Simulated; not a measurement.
**TiAsS3: one candidate structure**

Aim: relax TiAsS3 from this start, cubic perovskite type (Pm-3m, No. 221), and see where it ends.

Program: an electronic-structure code. Level of theory: DFT PBE, scalar-relativistic, plane waves, PAW. These are calculated values, not measurements.

1 further run of the same task is left out (set aside as unsound or not needed).

**1. The structure to begin with**

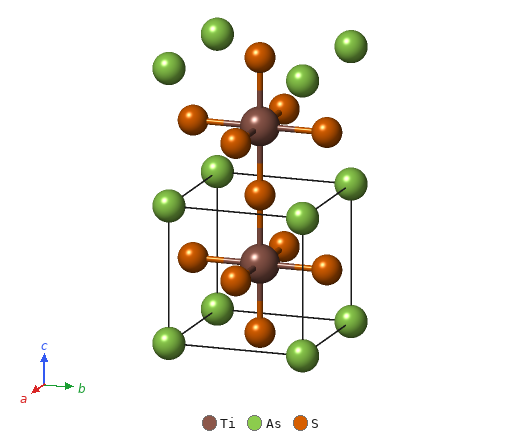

Start, viewed slightly off an axis; titanium brown, arsenic green, sulfur orange. 1×1×2 cells are drawn. Atoms on the faces are drawn again on the opposite ones.

Structure file:

```
CELL_PARAMETERS angstrom
4.53608 0.00000 0.00000
0.00000 4.53608 0.00000
0.00000 0.00000 4.53608
ATOMIC_POSITIONS crystal
Ti 0.50000 0.50000 0.50000
As 0.00000 0.00000 0.00000
S 0.00000 0.50000 0.50000
S 0.50000 0.00000 0.50000
S 0.50000 0.50000 0.00000
```

**2. A first look at the start**

The input, input.yaml:

```yaml
crystal:
  lattice:
    - [4.5360777724, 0.0, 0.0]
    - [0.0, 4.5360777724, 0.0]
    - [0.0, 0.0, 4.5360777724]
  atoms:
    - { symbol: Ti, position: [0.5, 0.5, 0.5], spin: 1.0 }
    - { symbol: As, position: [0.0, 0.0, 0.0] }
    - { symbol: S, position: [0.0, 0.5, 0.5] }
    - { symbol: S, position: [0.5, 0.0, 0.5] }
    - { symbol: S, position: [0.5, 0.5, 0.0] }
basis:
  ecutwfc: 420
kpoints:
  mp_grid: { grid: [4, 4, 4] }
hamiltonian:
  xc: pbe
scf:
  occupations: { method: gaussian, width: 0.1 }
  lower_state_search: "off"
output:
  forces: true
  stress: true
  eigenvalues: true
  populations: true
magnetization:
  spin_polarized: true
```

Run with:

```console
dft run input.yaml --threads 1 --pin off --max-ram 2560MiB --backend cpu --events-out ev --progress --plain --runs-dir out
```

The program printed, cut to the lines that bear on the results:

```text
[...]
SCF converged after 23 iterations
Magnetization: -0.0000 μB (22.5000 up, 22.5000 down)
Absolute magnetization: 0.0000 μB (∫|ρ↑−ρ↓|, with the PAW one-centre terms)
Spin contamination: 0.0000 ħ² per cell (⟨S²⟩ above its minimum at these occupations)
Per-site moments (μB) at R_I (Å): [(-8.153387668113063e-6, 0.9355660405574999), (-5.357794999321224e-7, 1.3230901830521136), (5.856074907703992e-7, 0.9355660405574999), (5.856074905866727e-7, 0.9355660405574999), (5.856074908020674e-7, 0.9355660405574999)]
Free energy (F): -10062.209546 eV
[...]
E sigma→0 (E₀):  -10062.199810 eV
Entropy (-TS):   -0.019470 eV (-3.894 meV/atom)
Fermi energy:    8.810353 eV
[...]
  atom   2  As    -0.00000000     0.00000000     0.00000000
  atom   3  S      0.00000000     0.00000000    -0.00000000
  atom   4  S      0.00000000    -0.00000000    -0.00000000
  atom   5  S     -0.00000000    -0.00000000    -0.00000000
[...]
--- Stress (GPa, compression-positive) ---
        8.644532      -0.000000       0.000000
       -0.000000       8.644532       0.000000
        0.000000       0.000000       8.644532
  P = ⅓ Tr σ = 8.6445 GPa (86.445 kbar)
--- Band table (eV; the first three rows and the last of 20) ---
[... band rows left out ...]
[...]
--- Löwdin populations: 5 sites ---
  site symbol       q [e]    m [muB]
     0     Ti     11.4675    -0.0000
     1     As     14.6633    -0.0000
     2      S      6.2178     0.0000
     3      S      6.2178     0.0000
     4      S      6.2178     0.0000
  spilling = 0.004795 (of n_electrons = 45.000000)
```

Run time: 9.9 s. Hardware: 1 thread of Arm Neoverse V1, shared host; peak memory 0.37 GiB.

By site:

| atom | Löwdin electrons |
| --- | --- |
| Ti1 | 11.47 |
| As2 | 14.66 |
| S3 | 6.22 |
| S4 | 6.22 |
| S5 | 6.22 |

The Löwdin counts miss 0.22 of the 45 electrons, which the atomic orbitals do not span, so they are no charges.

From the probe: pressure 8.6 GPa, largest force 0.00 eV/Å, gap on this mesh none (metal). Stress or forces are large, so a loose relaxation on a coarse mesh comes first.

**3. A loose first relaxation**

Edit input.yaml of step 2 so:

```diff
@@ -6,3 +6,3 @@
   atoms:
-    - { symbol: Ti, position: [0.5, 0.5, 0.5], spin: 1.0 }
+    - { symbol: Ti, position: [0.5, 0.5, 0.5] }
     - { symbol: As, position: [0.0, 0.0, 0.0] }
@@ -24,4 +24,6 @@
   eigenvalues: true
-  populations: true
-magnetization:
-  spin_polarized: true
+relax:
+  adjacent_minimum: "off"
+  f_tol: 0.04
+  max_steps: 70
+  cell: { stress_tol: 0.4 }
```

Run with:

```console
dft run input.yaml --threads 1 --pin off --max-ram 2560MiB --backend cpu --events-out ev --progress --plain --runs-dir out
```

The program printed:

```text
Warning: RAYON_NUM_THREADS=1 ignored (pool sized by the plan → 1); use --threads N
Engine: dft, aarch64-unknown-linux-gnu
Pseudopotentials: kind: paw
Pseudopotential: Ti, paw, valence charge 12, recommended cutoff 420 eV (normal), Ti.paw
Pseudopotential: As, paw, valence charge 15, recommended cutoff 420 eV (normal), As.paw
Pseudopotential: S, paw, valence charge 6, recommended cutoff 420 eV (normal), S.paw
Functional definition: PBE
  parameter kappa = 0.804
  parameter beta = 0.06672455060314922
  exchange = pbe_x(kappa = kappa, mu = beta*pi^2/3)
  correlation = pbe_c(beta = beta)
Crystal: 5 atoms, lattice volume = 93.334 Å³
Basis set: ecut = 420 eV, 1839 PW (Γ), exchange–correlation on 64×64×64 points (8 copies of the dense FFT grid, shifted against one another)
Bands: 28, of which v1, the nominal top of the filled ones, is band 23 counted from 1 (22 counted from 0)
Symmetry: 48 space group operations
Space group: Pm-3m (ITA 221), of the structure as read, at distance tolerance 4.5e-5 Å
k-points: 10 of 64
Non-local potential: Ti, projectors of the file, l = 0: 3, l = 1: 2, l = 2: 3, l = 3: 1
Non-local potential: As, projectors of the file, l = 0: 2, l = 1: 2, l = 2: 3, l = 3: 1
Non-local potential: S, projectors of the file, l = 0: 2, l = 1: 2, l = 2: 2
PAW form: soft (Blöchl's): semilocal exchange-correlation on the pseudo side does not see the compensation charge
PAW one-centre angular grid: Ti, 590 points (default); XC on 64 Gauss nodes
PAW one-centre angular grid: As, 590 points (default); XC on 64 Gauss nodes
PAW one-centre angular grid: S, 110 points (default); XC on 64 Gauss nodes
Initial density: superposition of atomic densities (neutral atoms: chi_scale 0, normalization atom), corrected by the library's trained network
Initial wavefunctions: pseudopotential atomic-orbital guess
Functional: x = pbe(κ = 0.804, μ = 0.2195149727645171), c = pbe(β = 0.06672455060314922)
SCF iter   1: F=—  HF=-10062.219572 eV  |F-HF|=—  |Δ(HF+E_count)|=         —  Δρ=6.86e-3  dr2=1.07e-1  ethr=1.77e-3  ⟨swp⟩=5.8  Hψ=1184  notcnv=0
preconditioner: auto → Kerker (q_TF=auto, 2.416 Å⁻¹)  [metal: Δε(μ)=0.139 eV  Ē_g=7.081 eV  σ=0.100 eV  W_gap=0.48  n_scr=26 (ndim 8)  ℏωp=20.0 eV  f_vac=0.000  D(μ)=3.09/eV (n_scr^D=26)]
SCF iter   2: F=—  HF=-10062.210957 eV  |F-HF|=—  |Δ(HF+E_count)|=   8.61e-3  Δρ=3.21e-3  dr2=2.57e-2  ethr=2.39e-4  ⟨swp⟩=1.3  Hψ=363  notcnv=0
preconditioner: auto → Resta (q_TF=auto, 2.416 Å⁻¹)  ε∞=8.9  [insulator: Δε(μ)=0.157 eV  Ē_g=7.097 eV  σ=0.100 eV  W_gap=0.58  n_scr=26 (ndim 8)  ℏωp=20.0 eV  f_vac=0.000  D(μ)=3.60/eV (n_scr^D=26)  ε∞_Penn≈8.9]
SCF iter   3: F=—  HF=-10062.209294 eV  |F-HF|=—  |Δ(HF+E_count)|=   1.66e-3  Δρ=8.53e-4  dr2=1.06e-3  ethr=5.71e-5  ⟨swp⟩=1.6  Hψ=283  notcnv=0  defer=5
SCF iter   4: F=—  HF=-10062.209272 eV  |F-HF|=—  |Δ(HF+E_count)|=   2.26e-5  Δρ=1.86e-4  dr2=8.01e-5  ethr=2.35e-6  ⟨swp⟩=2.0  Hψ=314  notcnv=0  defer=5
SCF iter   5: F=—  HF=-10062.209546 eV  |F-HF|=—  |Δ(HF+E_count)|=   2.75e-4  Δρ=7.28e-5  dr2=1.34e-5  ethr=1.78e-7  ⟨swp⟩=1.0  Hψ=274  notcnv=0  defer=4
SCF iter   6: F=—  HF=-10062.209546 eV  |F-HF|=—  |Δ(HF+E_count)|=   7.83e-7  Δρ=8.44e-6  dr2=3.94e-8  ethr=2.22e-10  ⟨swp⟩=6.6  Hψ=1243  notcnv=0
SCF iter   7: F=-10062.209546 eV  HF=-10062.209546 eV  |F-HF|=1.12e-8  |Δ(HF+E_count)|=   4.57e-8  Δρ=2.12e-6  dr2=8.52e-9  ethr=8.75e-11  ⟨swp⟩=4.0  Hψ=884  notcnv=0
SCF 1 converged in 7 iterations: F = -10062.209546 eV  dr2 = 8.52e-9
relax step   1: F+E_penalty+E_count = -10062.20954559 eV  Δ(F+E_penalty+E_count) = +0.000e0 eV  max|allowed force component| = 7.073e-30 eV/Å  Δτ_max = 0.0000 Å  P = +8.645 GPa  Ω = 93.334 Å³  (7 SCF iters, dr2 threshold 1.00e-7 eV, accepted)
Crystal: 5 atoms, lattice volume = 100.489 Å³
Basis set: ecut = 420 eV, 1935 PW (Γ), exchange–correlation on 64×64×64 points (8 copies of the dense FFT grid, shifted against one another)
Initial density: handed on by an earlier stage of this run
Initial wavefunctions: those handed on with the density
iter 1 solved again at ethr=2.43e-3 eV; its pass at ethr=3.10e-3 eV (dr2=1.10e0 eV) is discarded
SCF iter   1: F=—  HF=-10062.558789 eV  |F-HF|=—  |Δ(HF+E_count)|=         —  Δρ=1.94e-2  dr2=1.10e0  ethr=2.43e-3  ⟨swp⟩=1.1  Hψ=1654  notcnv=0
preconditioner: auto → Kerker (q_TF=auto, 2.386 Å⁻¹)  [metal: Δε(μ)=0.090 eV  Ē_g=6.863 eV  σ=0.100 eV  W_gap=0.46  n_scr=26 (ndim 8)  ℏωp=19.2 eV  f_vac=0.000  D(μ)=2.55/eV (n_scr^D=18)]
SCF iter   2: F=—  HF=-10062.444027 eV  |F-HF|=—  |Δ(HF+E_count)|=   1.15e-1  Δρ=6.99e-3  dr2=1.97e-1  ethr=2.43e-3  ⟨swp⟩=1.9  Hψ=329  notcnv=0  defer=1
preconditioner: auto → Resta (q_TF=auto, 2.386 Å⁻¹)  ε∞=9.0  [insulator: Δε(μ)=0.148 eV  Ē_g=6.795 eV  σ=0.100 eV  W_gap=0.56  n_scr=26 (ndim 8)  ℏωp=19.2 eV  f_vac=0.000  D(μ)=4.08/eV (n_scr^D=32)  ε∞_Penn≈9.0]
SCF iter   3: F=—  HF=-10062.426997 eV  |F-HF|=—  |Δ(HF+E_count)|=   1.70e-2  Δρ=5.71e-3  dr2=5.12e-2  ethr=4.37e-4  ⟨swp⟩=1.2  Hψ=298  notcnv=0
SCF iter   4: F=—  HF=-10062.424511 eV  |F-HF|=—  |Δ(HF+E_count)|=   2.49e-3  Δρ=1.35e-3  dr2=6.71e-3  ethr=1.14e-4  ⟨swp⟩=2.0  Hψ=383  notcnv=0  defer=4
SCF iter   5: F=—  HF=-10062.423939 eV  |F-HF|=—  |Δ(HF+E_count)|=   5.72e-4  Δρ=1.55e-3  dr2=7.85e-3  ethr=1.49e-5  ⟨swp⟩=2.0  Hψ=332  notcnv=0  defer=4
SCF iter   6: F=—  HF=-10062.423390 eV  |F-HF|=—  |Δ(HF+E_count)|=   5.49e-4  Δρ=3.45e-4  dr2=3.74e-4  ethr=1.49e-5  ⟨swp⟩=1.0  Hψ=274  notcnv=0  defer=4
SCF iter   7: F=—  HF=-10062.423643 eV  |F-HF|=—  |Δ(HF+E_count)|=   2.53e-4  Δρ=9.61e-5  dr2=1.97e-5  ethr=8.30e-7  ⟨swp⟩=1.2  Hψ=279  notcnv=0  defer=4
SCF iter   8: F=—  HF=-10062.423643 eV  |F-HF|=—  |Δ(HF+E_count)|=   1.00e-7  Δρ=3.21e-5  dr2=2.51e-6  ethr=4.37e-8  ⟨swp⟩=1.9  Hψ=308  notcnv=0  defer=4
SCF iter   9: F=-10062.423642 eV  HF=-10062.423643 eV  |F-HF|=4.24e-7  |Δ(HF+E_count)|=   9.03e-8  Δρ=1.44e-5  dr2=4.77e-7  ethr=1.11e-9  ⟨swp⟩=5.8  Hψ=934  notcnv=0
the search or the solves at the SCF's close seem to have found levels that the self-consistency loop had missed (the run counts 3). By its estimate they hold under 1e-12 electrons; where the run keeps them, the occupations were computed again with them
SCF 2 converged in 9 iterations: F = -10062.423642 eV  dr2 = 4.77e-7
relax step   2: F+E_penalty+E_count = -10062.42364209 eV  Δ(F+E_penalty+E_count) = -2.141e-1 eV  max|allowed force component| = 1.068e-29 eV/Å  Δτ_max = 0.0000 Å  P = +1.407 GPa  Ω = 100.489 Å³  energy of the carried Pulay correction = -5.778e-4 eV  (9 SCF iters, dr2 threshold 5.00e-7 eV, accepted)
Crystal: 5 atoms, lattice volume = 102.009 Å³
iter 1 solved again at ethr=1.73e-4 eV; its pass at ethr=3.10e-3 eV (dr2=7.77e-2 eV) is discarded
SCF iter   1: F=—  HF=-10062.436528 eV  |F-HF|=—  |Δ(HF+E_count)|=         —  Δρ=5.12e-3  dr2=7.55e-2  ethr=1.73e-4  ⟨swp⟩=1.0  Hψ=1267  notcnv=0
preconditioner: auto → Kerker (q_TF=auto, 2.380 Å⁻¹)  [metal: Δε(μ)=0.032 eV  Ē_g=6.734 eV  σ=0.100 eV  W_gap=0.18  n_scr=26 (ndim 8)  ℏωp=19.1 eV  f_vac=0.000  D(μ)=4.50/eV (n_scr^D=32)]
SCF iter   2: F=—  HF=-10062.432171 eV  |F-HF|=—  |Δ(HF+E_count)|=   4.36e-3  Δρ=2.44e-3  dr2=1.96e-2  ethr=1.68e-4  ⟨swp⟩=1.0  Hψ=280  notcnv=0
SCF iter   3: F=—  HF=-10062.430804 eV  |F-HF|=—  |Δ(HF+E_count)|=   1.37e-3  Δρ=4.01e-4  dr2=1.15e-4  ethr=4.37e-5  ⟨swp⟩=1.1  Hψ=282  notcnv=0
SCF iter   4: F=—  HF=-10062.430945 eV  |F-HF|=—  |Δ(HF+E_count)|=   1.41e-4  Δρ=2.26e-4  dr2=3.62e-5  ethr=2.55e-7  ⟨swp⟩=2.0  Hψ=488  notcnv=0
SCF iter   5: F=—  HF=-10062.430955 eV  |F-HF|=—  |Δ(HF+E_count)|=   1.05e-5  Δρ=5.44e-5  dr2=5.13e-6  ethr=8.05e-8  ⟨swp⟩=2.4  Hψ=396  notcnv=0
SCF iter   6: F=-10062.430956 eV  HF=-10062.430956 eV  |F-HF|=1.99e-7  |Δ(HF+E_count)|=   4.25e-7  Δρ=1.58e-5  dr2=3.81e-7  ethr=1.11e-9  ⟨swp⟩=3.2  Hψ=1124  notcnv=0
SCF 3 converged in 6 iterations: F = -10062.430956 eV  dr2 = 3.81e-7
relax step   3: F+E_penalty+E_count = -10062.43095598 eV  Δ(F+E_penalty+E_count) = -7.314e-3 eV  max|allowed force component| = 2.553e-29 eV/Å  Δτ_max = 0.0000 Å  P = +0.176 GPa  Ω = 102.009 Å³  energy of the carried Pulay correction = -6.951e-4 eV  (6 SCF iters, dr2 threshold 5.00e-7 eV, accepted)
Initial wavefunctions: pseudopotential atomic-orbital guess (no wavefunctions were taken with the density)
iter 1 solved again at ethr=1.14e-7 eV; its pass at ethr=3.10e-3 eV (dr2=5.14e-5 eV) is discarded
SCF iter   1: F=—  HF=-10062.431289 eV  |F-HF|=—  |Δ(HF+E_count)|=         —  Δρ=1.88e-4  dr2=1.30e-6  ethr=1.14e-7  ⟨swp⟩=3.1  Hψ=1852  notcnv=0
preconditioner: auto → Kerker (q_TF=auto, 2.380 Å⁻¹)  [metal: Δε(μ)=0.032 eV  Ē_g=6.702 eV  σ=0.100 eV  W_gap=0.18  n_scr=26 (ndim 8)  ℏωp=19.1 eV  f_vac=0.000  D(μ)=4.88/eV (n_scr^D=32)]
SCF iter   2: F=—  HF=-10062.431736 eV  |F-HF|=—  |Δ(HF+E_count)|=   4.47e-4  Δρ=9.64e-5  dr2=5.04e-7  ethr=2.89e-9  ⟨swp⟩=2.0  Hψ=503  notcnv=0
SCF iter   3: F=—  HF=-10062.431800 eV  |F-HF|=—  |Δ(HF+E_count)|=   6.43e-5  Δρ=2.13e-5  dr2=8.47e-8  ethr=1.12e-9  ⟨swp⟩=2.0  Hψ=369  notcnv=0
SCF iter   4: F=—  HF=-10062.431803 eV  |F-HF|=—  |Δ(HF+E_count)|=   2.80e-6  Δρ=4.84e-6  dr2=2.11e-8  ethr=1.88e-10  ⟨swp⟩=2.0  Hψ=470  notcnv=0
iter 5 did not close the SCF: its close was put off for the readings that it lacked (scf_convergence_deferred on its scf_iter line)
SCF iter   5: F=-10062.431803 eV  HF=-10062.431803 eV  |F-HF|=1.66e-9  |Δ(HF+E_count)|=   8.87e-8  Δρ=1.29e-6  dr2=2.39e-9  ethr=4.69e-11  ⟨swp⟩=2.4  Hψ=438  notcnv=0
SCF iter   6: F=-10062.431803 eV  HF=-10062.431803 eV  |F-HF|=1.49e-10  |Δ(HF+E_count)|=   2.56e-9  Δρ=3.36e-7  dr2=2.37e-10  ethr=5.32e-12  ⟨swp⟩=2.0  Hψ=1035  notcnv=0
SCF 4 converged in 6 iterations: F = -10062.431803 eV  dr2 = 2.37e-10
relax step   4: F+E_penalty+E_count = -10062.43180318 eV  Δ(F+E_penalty+E_count) = -8.472e-4 eV  max|allowed force component| = 2.025e-30 eV/Å  Δτ_max = 0.0000 Å  P = +0.188 GPa  Ω = 102.009 Å³  stress off target by 1.88e-1 GPa  SCF on the basis re-selected at this cell (its energy is not comparable with the rows above)  (6 SCF iters)
basis re-selected at this cell: Δ(F+E_penalty+E_count) = -8.472e-4 eV, ΔP = +0.012 GPa vs the last step (what re-selecting the basis moved, of the pressure what is left beyond the Pulay correction that the steps carried, after the strain that the cell walked since its last selection, with what the two solves' SCF thresholds leave and, on support functions, any second-order correction that the steps lacked; it is no measure of the basis error at this ecutwfc). This SCF's stress stands 1.88e-1 GPa from its target on what of the cell is left free (relax.cell.stress_tol is 4.00e-1 GPa) and its largest allowed force component is 2.02e-30 eV/Å (relax.f_tol is 4.00e-2 eV/Å): within both
SCF converged after 6 iterations
Free energy (F): -10062.431803 eV
Harris-Foulkes:  -10062.431803 eV  (|F-HF|=1.49e-10)
Internal energy: -10062.407386 eV  (E = F + TS)
E sigma→0 (E₀):  -10062.419595 eV
Entropy (-TS):   -0.024417 eV (-4.883 meV/atom)
Fermi energy:    7.612516 eV
--- Per-component energies (eV) ---
  E_band       = -489.044645
  E_kinetic    = 690.119210
  E_local      = -3317.810613  (includes V_loc(G=0)·N_el)
  E_nonlocal   = -579.385357
  E_hartree    = 1563.789339
  E_xc         = -465.141347
  E_vxc        = -459.590805  (∫ρ·V_xc dr)
  E_paw        = -4681.221076  (= ΣΔE_a)
  E_vpaw       = 50.043604  (= ΣTr[D̂ρ^β])
  E_aug_tail   = 0.000141  (compensation charges beyond the density's cutoff)
  E_ewald      = -3272.757683
  E_smearing   = -0.024417  (= −TS)
  E_closure    = 0.000000  (closes the sum)
  Σ components = -10062.431803   (vs F -10062.431803, Δ=0.00e0)
--- Forces (eV/Å), atoms counted from 1 ---
  atom   1  Ti    -0.00000000     0.00000000     0.00000000
  atom   2  As    -0.00000000    -0.00000000    -0.00000000
  atom   3  S     -0.00000000    -0.00000000     0.00000000
  atom   4  S      0.00000000    -0.00000000    -0.00000000
  atom   5  S      0.00000000    -0.00000000     0.00000000
  max |Σ_I F_I| component: 2.50e-30 eV/Å
--- Stress (GPa, compression-positive) ---
        0.188133       0.000000       0.000000
        0.000000       0.188133       0.000000
        0.000000       0.000000       0.188133
  P = ⅓ Tr σ = 0.1881 GPa (1.881 kbar)
--- Band table (eV; the first three rows and the last of 10) ---
  k-point 0: bands = ["-49.8204", "-29.1127", "-29.1127", "-29.1117", "-29.1117", "-29.1117", "-26.1057", "-26.1057", "-26.1057", "-6.3206", "-4.3185", "-4.3185", "-2.1126", "3.0936", "3.0936", "3.0936", "6.3515", "6.3515", "6.3515", "6.5125", "6.5125", "6.5125", "7.5712", "7.5712", "7.5712", "9.1086", "9.1086", "9.3261"]
  k-point 1: bands = ["-49.8203", "-29.1127", "-29.1127", "-29.1117", "-29.1117", "-29.1117", "-26.1098", "-26.1056", "-26.1056", "-6.0419", "-4.4788", "-4.2993", "-2.2710", "3.2707", "3.3524", "3.3524", "5.3042", "5.3042", "5.6608", "6.0123", "6.6241", "6.6241", "7.6024", "8.0903", "8.3260", "8.3260", "9.1368", "9.1972"]
  k-point 2: bands = ["-49.8203", "-29.1127", "-29.1127", "-29.1117", "-29.1117", "-29.1117", "-26.1140", "-26.1055", "-26.1055", "-5.5691", "-4.8866", "-4.2798", "-2.3297", "3.1129", "4.0347", "4.0347", "4.1936", "4.1936", "5.7220", "5.8220", "6.8933", "6.8933", "6.9016", "7.6342", "7.9699", "7.9699", "9.1554", "9.7606"]
  k-point 9: bands = ["-49.8199", "-29.1126", "-29.1126", "-29.1117", "-29.1117", "-29.1117", "-26.1135", "-26.1135", "-26.1135", "-4.4629", "-4.4629", "-4.4629", "-2.5792", "1.6687", "2.3519", "2.3519", "2.3519", "3.7071", "3.7071", "7.8321", "7.8321", "7.8321", "8.2590", "8.2590", "8.2590", "10.7203", "10.7203", "10.7203"]
--- Relaxed structure (3 steps of the walk, 3 accepted, 1 SCFs on fresh bases) ---
  F+E_penalty+E_count = -10062.43180318 eV   max|allowed force component| = 2.025e-30 eV/Å   (the final SCF, on the basis selected at the relaxed cell)
  cell:  # Å, volume = 102.0085 Å³
    - [4.67245868281009, 8.024708101613483e-34, 0.0]
    - [8.024708101613483e-34, 4.67245868281009, 2.5679065925163148e-34]
    - [2.5679065925163148e-34, 3.209883240645393e-34, 4.67245868281009]
  atoms:
    - { symbol: Ti, position: [0.5, 0.5, 0.5] }
    - { symbol: As, position: [1.4329590206448982e-35, 1.6142902547455715e-36, 7.960883448033066e-37] }
    - { symbol: S, position: [-6.899432321622245e-36, 0.5, 0.5] }
    - { symbol: S, position: [0.5, -4.86498432929746e-37, 0.5] }
    - { symbol: S, position: [0.5, 0.5, 2.211356513405204e-38] }
```

Run time: 9.8 s. Hardware: 1 thread of Arm Neoverse V1, shared host; peak memory 0.36 GiB.

Relaxation path:

```
step  energy from step 1 (eV/cell)  largest force component (eV/Å)  pressure (GPa)  volume (Å³)
   1                        0.0000                          0.0000            8.64        93.33
   2                       -0.2141                          0.0000            1.41       100.49
   3                       -0.2214                          0.0000            0.18       102.01
   4                       -0.2223                          0.0000            0.19       102.01
```

Step 1 is the start. Step 4 repeats the geometry before it on a plane-wave basis chosen anew for that cell, so its energy need not be comparable with the rows above.

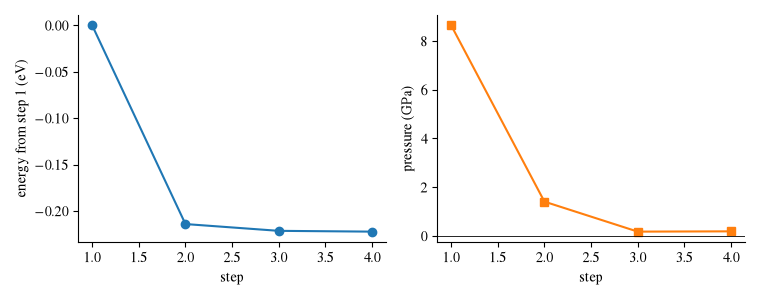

Energy and pressure along the relaxation.

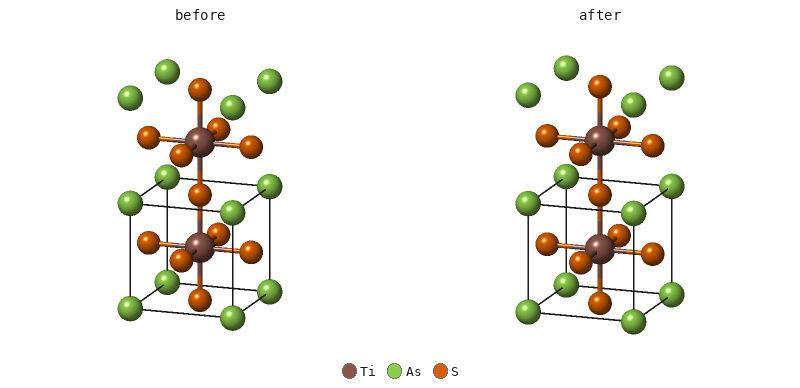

The structure before (left) and after (right) the relaxation, drawn at the same scale.

|  | before | after | change |
| --- | --- | --- | --- |
| a (Å) | 4.536 | 4.672 | +3.0 % |
| b (Å) | 4.536 | 4.672 | +3.0 % |
| c (Å) | 4.536 | 4.672 | +3.0 % |
| volume (Å³/atom) | 18.67 | 20.40 | +9.3 % |
| shortest distance (Å) | 2.268 | 2.336 | +3.0 % |
| space group (0.01 Å) | Pm-3m | Pm-3m | same |

The run keeps the 48 symmetry operations of the start, so it could not have lowered the symmetry.

(Part 1 of 4 ends here.)
